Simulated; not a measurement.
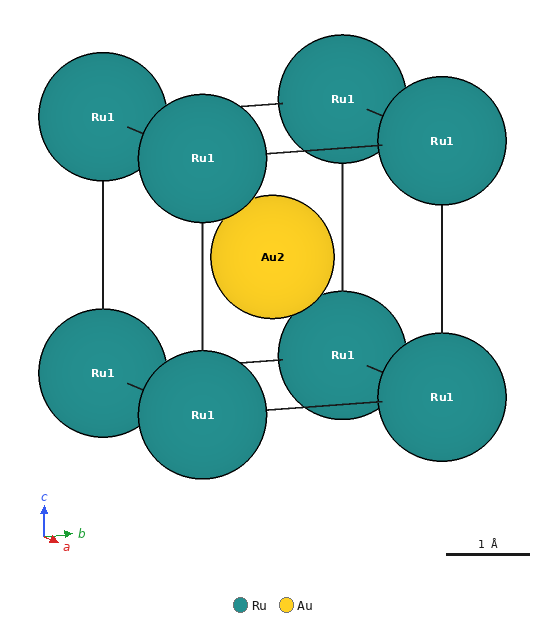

**Figure 1.** The structure as given in the input (spheres-only view of the cell of the calculation, seen slightly off an axis; atoms are numbered from 1 in the order of the input). An atom can appear more than once, as a periodic image.

**RuAu: a changed input and its effect**

System: RuAu (Cmmm, 2 atoms in the cell).
Method of the first run: Kohn-Sham DFT of a periodic cell, PBE, built-in PAW, no spin polarisation.

The structure was built on a prototype by a generator; it need not be a known phase. Text and figures count atoms from 1; the logs count them from 0 in places.

### Input, the first run
```yaml
crystal:
  lattice:
    - [3.16481, -0.01582405, 0.0]
    - [-0.01582405, 3.16481, 0.0]
    - [0.0, 0.0, 3.16481]
  atoms:
    - { symbol: Ru, position: [0.0, 0.0, 0.0] }
    - { symbol: Au, position: [0.5, 0.5, 0.5] }
hamiltonian:
  xc: pbe
  pseudopotentials: { kind: paw }
kpoints:
  mp_grid: { grid: [7, 7, 7] }
scf:
  occupations: { method: fermi_dirac, width: 0.05 }
output:
  forces: true
  stress: true
  eigenvalues: true
```

Launched with:
```bash
dft run input.yaml --threads 2 --pin off --max-ram 5632MiB --backend cpu --events-out ev --progress --plain --runs-dir out
```

Hardware: 2 threads of Intel Xeon (Granite Rapids), 128 GiB of memory available, shared host.

### Output, shortened to warnings, some set-up lines, iterations and results (the first run)
```
Basis set: ecut = 420 eV, 619 PW (Γ), exchange–correlation on 48×48×48 points (8 copies of the dense FFT grid, shifted against one another)
Symmetry: 8 space group operations
k-points: 64 of 343
Initial density: superposition of atomic densities (neutral atoms: chi_scale 0, normalization atom), corrected by the library's trained network
[...]
SCF iter   1: F=—  HF=-19026.792612 eV  |F-HF|=—  |Δ(HF+E_count)|=         —  Δρ=4.96e-3  dr2=8.12e-3  ethr=1.77e-3  ⟨swp⟩=4.8  Hψ=5424  notcnv=0
SCF iter   2: F=—  HF=-19026.793752 eV  |F-HF|=—  |Δ(HF+E_count)|=   1.14e-3  Δρ=3.17e-3  dr2=3.98e-3  ethr=2.32e-5  ⟨swp⟩=2.6  Hψ=2600  notcnv=0
SCF iter   3: F=—  HF=-19026.793480 eV  |F-HF|=—  |Δ(HF+E_count)|=   2.71e-4  Δρ=2.79e-4  dr2=1.01e-5  ethr=1.14e-5  ⟨swp⟩=2.1  Hψ=1676  notcnv=0
SCF iter   4: F=—  HF=-19026.793478 eV  |F-HF|=—  |Δ(HF+E_count)|=   2.46e-6  Δρ=1.06e-4  dr2=1.74e-6  ethr=2.88e-8  ⟨swp⟩=2.2  Hψ=2564  notcnv=0
SCF iter   5: F=—  HF=-19026.793479 eV  |F-HF|=—  |Δ(HF+E_count)|=   1.23e-6  Δρ=3.08e-5  dr2=2.62e-7  ethr=4.97e-9  ⟨swp⟩=2.0  Hψ=2423  notcnv=0
SCF iter   6: F=-19026.793479 eV  HF=-19026.793479 eV  |F-HF|=5.93e-9  |Δ(HF+E_count)|=   2.54e-8  Δρ=5.32e-6  dr2=7.65e-9  ethr=2.86e-10  ⟨swp⟩=4.0  Hψ=4720  notcnv=0
SCF 1 converged in 6 iterations: F = -19026.793479 eV  dr2 = 7.65e-9
SCF converged after 6 iterations
Free energy (F): -19026.793479 eV
Harris-Foulkes:  -19026.793479 eV  (|F-HF|=5.93e-9)
Internal energy: -19026.767219 eV  (E = F + TS)
E sigma→0 (E₀):  -19026.780349 eV
Entropy (-TS):   -0.026260 eV (-13.130 meV/atom)
Fermi energy:    20.822185 eV
--- Per-component energies (eV) ---
  E_band       = -291.626656
  E_kinetic    = 1116.773301
  E_local      = -3038.770262  (includes V_loc(G=0)·N_el)
  E_nonlocal   = 417.155756
  E_hartree    = 1154.411817
  E_xc         = -417.831643
  E_vxc        = -513.501941  (∫ρ·V_xc dr)
  E_paw        = -13166.719543  (= ΣΔE_a)
  E_vpaw       = -582.109000  (= ΣTr[D̂ρ^β])
  E_aug_tail   = 0.001280  (compensation charges beyond the density's cutoff)
  E_ewald      = -5091.787924
  E_smearing   = -0.026260  (= −TS)
  E_closure    = 0.000000  (closes the sum)
  Σ components = -19026.793479   (vs F -19026.793479, Δ=0.00e0)
--- Forces (eV/Å), atoms counted from 1 ---
  atom   1  Ru     0.00000000     0.00000000     0.00000000
  atom   2  Au     0.00000000    -0.00000000    -0.00000000
  max |Σ_I F_I| component: 6.94e-29 eV/Å
--- Stress (GPa, compression-positive) ---
        0.127367       1.637781       0.000000
        1.637781       0.127367      -0.000000
        0.000000      -0.000000       0.132350
  P = ⅓ Tr σ = 0.1290 GPa (1.290 kbar)
```

The input of the second run differs as follows (lines with − go, lines with + come):
```diff
-    - [3.16481, -0.01582405, 0.0]
-    - [-0.01582405, 3.16481, 0.0]
+    - [3.16481, 0.01582405, 0.0]
+    - [0.01582405, 3.16481, 0.0]
```

How does the second run compare with the first run?

The energy is the same within 0.01 meV per atom. The number of SCF iterations is the same.

### Output, shortened to warnings, some set-up lines, iterations and results (the second run)
```
Basis set: ecut = 420 eV, 619 PW (Γ), exchange–correlation on 48×48×48 points (8 copies of the dense FFT grid, shifted against one another)
Symmetry: 8 space group operations
k-points: 64 of 343
Initial density: superposition of atomic densities (neutral atoms: chi_scale 0, normalization atom), corrected by the library's trained network
[...]
SCF iter   1: F=—  HF=-19026.792600 eV  |F-HF|=—  |Δ(HF+E_count)|=         —  Δρ=4.96e-3  dr2=8.11e-3  ethr=1.77e-3  ⟨swp⟩=4.8  Hψ=5420  notcnv=0
SCF iter   2: F=—  HF=-19026.793752 eV  |F-HF|=—  |Δ(HF+E_count)|=   1.15e-3  Δρ=3.18e-3  dr2=3.98e-3  ethr=2.32e-5  ⟨swp⟩=2.6  Hψ=2606  notcnv=0
SCF iter   3: F=—  HF=-19026.793473 eV  |F-HF|=—  |Δ(HF+E_count)|=   2.79e-4  Δρ=2.78e-4  dr2=9.77e-6  ethr=1.14e-5  ⟨swp⟩=2.0  Hψ=1634  notcnv=0
SCF iter   4: F=—  HF=-19026.793478 eV  |F-HF|=—  |Δ(HF+E_count)|=   4.82e-6  Δρ=1.05e-4  dr2=1.81e-6  ethr=2.79e-8  ⟨swp⟩=2.1  Hψ=2563  notcnv=0
SCF iter   5: F=—  HF=-19026.793479 eV  |F-HF|=—  |Δ(HF+E_count)|=   1.09e-6  Δρ=3.08e-5  dr2=2.30e-7  ethr=5.16e-9  ⟨swp⟩=2.0  Hψ=2419  notcnv=0
SCF iter   6: F=-19026.793479 eV  HF=-19026.793479 eV  |F-HF|=8.11e-9  |Δ(HF+E_count)|=   1.42e-8  Δρ=7.00e-6  dr2=1.08e-8  ethr=2.86e-10  ⟨swp⟩=4.0  Hψ=4706  notcnv=0
SCF 1 converged in 6 iterations: F = -19026.793479 eV  dr2 = 1.08e-8
SCF converged after 6 iterations
Free energy (F): -19026.793479 eV
Harris-Foulkes:  -19026.793479 eV  (|F-HF|=8.11e-9)
Internal energy: -19026.767219 eV  (E = F + TS)
E sigma→0 (E₀):  -19026.780349 eV
Entropy (-TS):   -0.026260 eV (-13.130 meV/atom)
Fermi energy:    20.822183 eV
--- Per-component energies (eV) ---
  E_band       = -291.626721
  E_kinetic    = 1116.773328
  E_local      = -3038.770419  (includes V_loc(G=0)·N_el)
  E_nonlocal   = 417.155808
  E_hartree    = 1154.411921
  E_xc         = -417.831642
  E_vxc        = -513.501939  (∫ρ·V_xc dr)
  E_paw        = -13166.719570  (= ΣΔE_a)
  E_vpaw       = -582.109014  (= ΣTr[D̂ρ^β])
  E_aug_tail   = 0.001280  (compensation charges beyond the density's cutoff)
  E_ewald      = -5091.787924
  E_smearing   = -0.026260  (= −TS)
  E_closure    = -0.000000  (closes the sum)
  Σ components = -19026.793479   (vs F -19026.793479, Δ=0.00e0)
--- Forces (eV/Å), atoms counted from 1 ---
  atom   1  Ru     0.00000000     0.00000000     0.00000000
  atom   2  Au     0.00000000    -0.00000000    -0.00000000
  max |Σ_I F_I| component: 1.01e-28 eV/Å
--- Stress (GPa, compression-positive) ---
        0.127358      -1.637786       0.000000
       -1.637786       0.127358      -0.000000
        0.000000      -0.000000       0.132353
  P = ⅓ Tr σ = 0.1290 GPa (1.290 kbar)
```

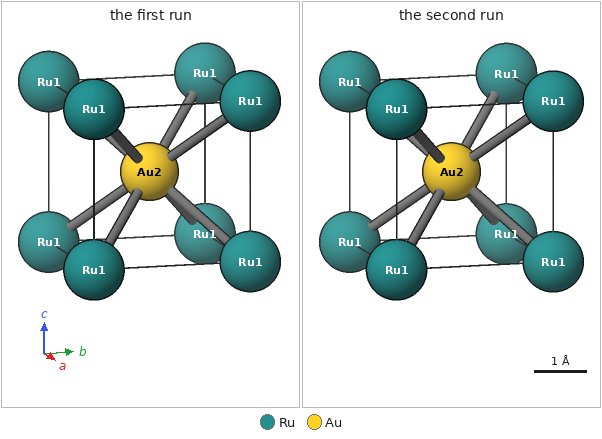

**Figure 2.** The two input geometries at one scale (ball-and-stick view of the cell of the calculation, seen slightly off an axis). No atom moves by more than 0.005 Å relative to the cell. The drawn cell changes at constant volume: a = b = c stay at 3.165 Å, γ 90.6° → 89.4°. Among the contacts that change: Ru1–Au2 2.732 → 2.750 Å.

### The two runs side by side

| quantity | the first run | the second run |
| --- | --- | --- |
| outcome | converged | converged |
| free energy per atom (eV) | −9513.3967 | −9513.3967 |
| energy per atom, smearing taken to zero (eV) | −9513.3902 | −9513.3902 |
| gap on the mesh (eV) | 0.00 | 0.00 |
| pressure (GPa) | 0.13 | 0.13 |
| largest force (eV/Å) | 0.000 | 0.000 |
| SCF iterations | 6 | 6 |
| irreducible k-points | 64 | 64 |
| plane waves at Γ | 619 | 619 |
| wall time (shared host) | 0.61 s | 0.62 s |

For both runs: Spin–orbit coupling is left out, which matters for Au.
